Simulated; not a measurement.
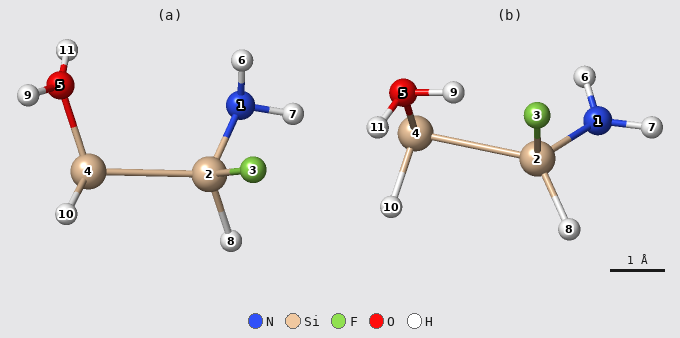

The structure of Si2NH6OF before (left) and after (right) a relaxation, at one scale.

Style: ball-and-stick. Shown at a tilt.

The run was meant to prepare an end point of a later path (hydrogen shift) calculation, from a guessed geometry; whether the relaxed structure still is that end point isn't judged here.

Theory: RKS BLYP-D4/def2-SVP.

The input:
```yaml
crystal:
  periodic: [false, false, false]
  atoms:
    - { symbol: "N", position_ang: [0.0958, 1.631, 0.824] }
    - { symbol: Si, position_ang: [0.9526, 0.3314, 0.2623] }
    - { symbol: F, position_ang: [1.4738, -0.327, 1.6002] }
    - { symbol: Si, position_ang: [-0.2714, -1.1833, -0.9773] }
    - { symbol: O, position_ang: [-1.8697, -1.3488, -0.3368] }
    - { symbol: H, position_ang: [-0.5276, 1.3656, 1.586] }
    - { symbol: H, position_ang: [0.7315, 2.3294, 1.2405] }
    - { symbol: H, position_ang: [2.131, 0.8894, -0.5255] }
    - { symbol: H, position_ang: [-1.95688, -2.33254, -0.40573] }
    - { symbol: H, position_ang: [0.2973, -2.5318, -1.0071] }
    - { symbol: H, position_ang: [-2.4318, -0.5414, -0.3281] }
basis:
  gaussian: { orbitals: def2-SVP }
hamiltonian:
  xc: blyp
  dispersion: d4
relax:
  f_tol: 0.02
  max_steps: 50
output:
  orbitals: {}
```

Run as
```bash
dft run input.yaml --threads 2 --pin off --max-ram 3072MiB --backend cpu --events-out ev --progress --plain --runs-dir out
```

Q: Summarise the run.

A: The largest move after the best rigid fit is that of H11, 2.40 Å. Largest moves by element: H 2.40 Å, F 1.49 Å, Si 1.29 Å, O 0.59 Å, N 0.47 Å. Some distances before and after: Si4–O5 1.730 → 2.096 Å, Si2–F3 1.580 → 1.738 Å, Si2–Si4 2.308 → 2.434 Å, Si4–H10 1.464 → 1.549 Å. Bond angles that change, for instance: H9–O5–H11 140.0° → 105.2°, Si2–Si4–O5 110.7° → 85.0°, Si2–Si4–H10 114.2° → 90.5°. After 36 accepted moves (40 points after the start) the energy has fallen by 68.3 kcal/mol. Largest force component: 4.1 eV/Å at the start, 0.0086 eV/Å at the end. The line search rejected the trial steps at points 15, 30, 34, 39 of the run, counted from 0. Cost: 110 s on 2 threads of Arm Neoverse V1 (shared host), peak memory 0.15 GiB.
